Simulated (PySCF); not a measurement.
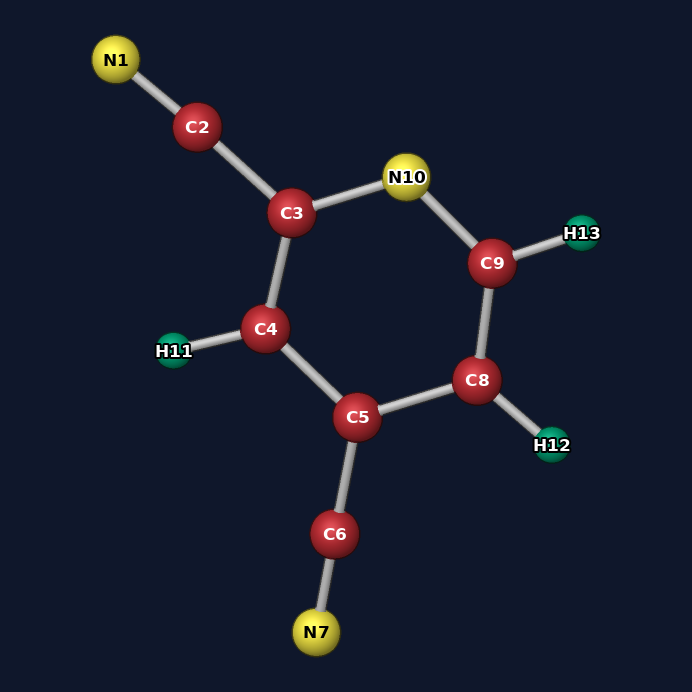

The questions are on Mulliken spin populations. Charge −1, doublet. The geometry was computed by an optimisation with GFN2-xTB. No frequency run is at hand to confirm it as a minimum. Method: UKS B3LYP, pcH-1 on C H N, non-relativistic (PySCF 2.14.0).

Which atom carries the largest spin population?

N10 (0.34 e).

Which atom has the lowest spin population?

C9 (−0.10 e); a negative value comes from spin polarisation.

List the Mulliken spin populations.

```tsv
atom	value (e)
N1	0.09
C2	−0.02
C3	0.12
C4	−0.07
C5	0.23
C6	−0.04
N7	0.16
C8	0.29
C9	−0.10
N10	0.34
H11	0.00
H12	−0.01
H13	0.00
```

Mulliken values depend strongly on the basis set.

Cost: the PySCF run behind this (13 atoms in its input) took 64 s on one thread of Arm Neoverse V2, with a peak memory of 0.97 GiB. The host was shared, so the time is rough.
